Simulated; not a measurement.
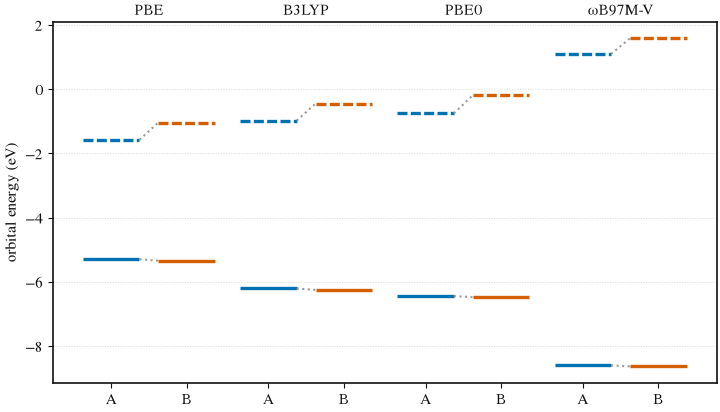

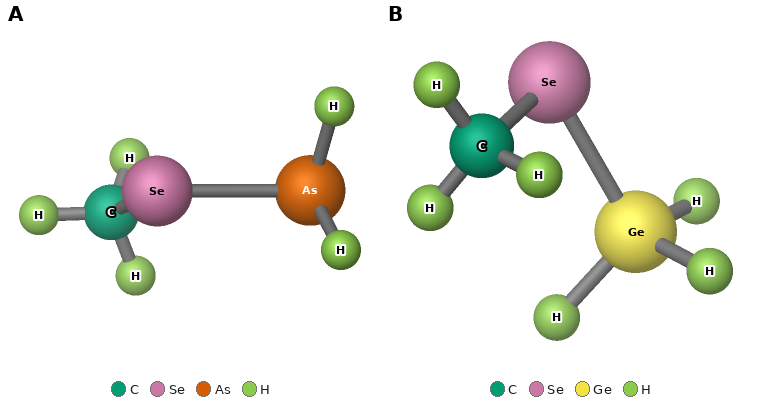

One change: A, CH₅AsSe (SMILES C[Se][AsH2]), becomes B, CH₆GeSe (SMILES C[Se][GeH3]). AsH₂ on Se is replaced by GeH₃. HOMO (solid) and LUMO (dashed) computed in def2-TZVPP at PBE0-D4/def2-TZVP geometries, both minima by their frequencies, gas phase. Empty levels above zero depend strongly on the basis.

What does the change do to HOMO and LUMO?

PBE: the HOMO falls by 0.05 eV, the LUMO rises by 0.53 eV, and the separation goes from 3.72 to 4.30 eV. B3LYP: the HOMO falls by 0.05 eV, the LUMO rises by 0.53 eV, and the separation goes from 5.23 to 5.80 eV. PBE0: the HOMO falls by 0.03 eV, the LUMO rises by 0.56 eV, and the separation goes from 5.69 to 6.29 eV. ωB97M-V: the HOMO falls by 0.03 eV, the LUMO rises by 0.48 eV, and the separation goes from 9.70 to 10.22 eV.

Do the functionals agree on the effect?

They agree on the direction for both levels; the HOMO shift lies between −0.05 and −0.03 eV and the LUMO shift between 0.48 and 0.56 eV, while the separations themselves differ by up to 6.0 eV between functionals.
